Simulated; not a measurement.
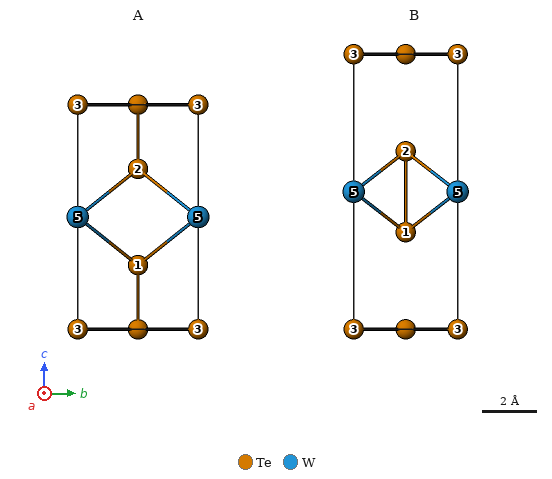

Two geometries of solid Te₄W (a generated structure, set up in P4/mmm) (coarse preliminary run), drawn at one scale. One is the start of a relaxation, the other its converged end. A ball-and-stick model of the cell of the calculation, seen along the a axis.

The calculation used DFT PBE, scalar-relativistic, plane waves, PAW. (plane-wave cutoff 420 eV; k-point mesh 4 × 4 × 2; occupations gaussian; smearing width 0.1 eV; no spin polarisation; cell and atoms relaxed; force threshold 0.04 eV/Å; at most 70 steps)

Which one is relaxed?

Structure B is the relaxed one. The largest moves relative to the cell, 0.69 Å, are those of Te atoms. W stays in place. The volume changes by −8.9 %, with a = b 4.497 → 3.879 Å (−13.8 %), c 8.383 → 10.266 Å (+22.5 %). Some distances before and after: Te–Te 2.396 → 3.625 Å, Te–Te 3.591 → 3.016 Å, Te–W 3.652 → 3.130 Å, Te–Te 3.180 → 2.743 Å. Bonds break: Te–Te (2.40 → 3.62 Å). The space group stays P4/mmm (No. 123). Over 9 accepted moves (11 points after the start) the energy falls by 1291 meV per atom. Largest force component: 8.6 eV/Å at the start, 0.035 eV/Å at the end. The pressure goes from 2.97 to 0.09 GPa. The SCF was repeated twice at an unchanged geometry on a basis and grid sized afresh for the cell, which shifted the energy by 5.8 meV per atom at most.

Limits of the set-up: the k-point mesh is coarse for a cell with partly filled bands.

The PBE cell relaxation behind this (5 atoms in its input) took 2.4 min (wall time) on one thread of Arm Neoverse N1, with a peak memory of 0.44 GiB. The command was `dft run input.yaml --threads 1 --pin off --max-ram 2560MiB --backend cpu --events-out ev --progress --plain --runs-dir out`. The host was shared, so the time is rough. The program was a development build.
